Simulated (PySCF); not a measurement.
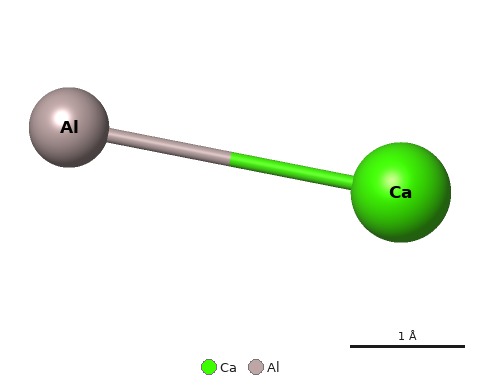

A diatomic species, drawn at its CAM-B3LYP/def2-SVPD (UKS) bond length. State: charge −1, triplet. Singly occupied orbitals: π↑↑. Program: PySCF 2.14.0; Ca def2-SVPD, Al def2-SVPD; non-relativistic.

Give the equilibrium distance, the harmonic wavenumber and the dissociation energy to ground-configuration atoms with CAM-B3LYP/def2-SVPD (UKS); MP2/def2-SVPD (ROHF); PBE/def2-SVPD (UKS); SCS-MP2/def2-SVPD (ROHF); r2SCAN0/def2-SVPD (UKS).

The species is AlCa(-).

| level | r_e (Å) | ω_e (cm⁻¹) | D_e (eV) |
| --- | --- | --- | --- |
| CAM-B3LYP/def2-SVPD (UKS) | 2.974 | 207 | 1.35 |
| MP2/def2-SVPD (ROHF) | 3.063 | 197 | 1.33 |
| PBE/def2-SVPD (UKS) | 2.958 | 222 | 1.89 |
| SCS-MP2/def2-SVPD (ROHF) | 3.084 | 190 | 1.23 |
| r2SCAN0/def2-SVPD (UKS) | 2.953 | 233 | 1.77 |

The determinant isn't a pure spin state (⟨S²⟩ up to 2.44).
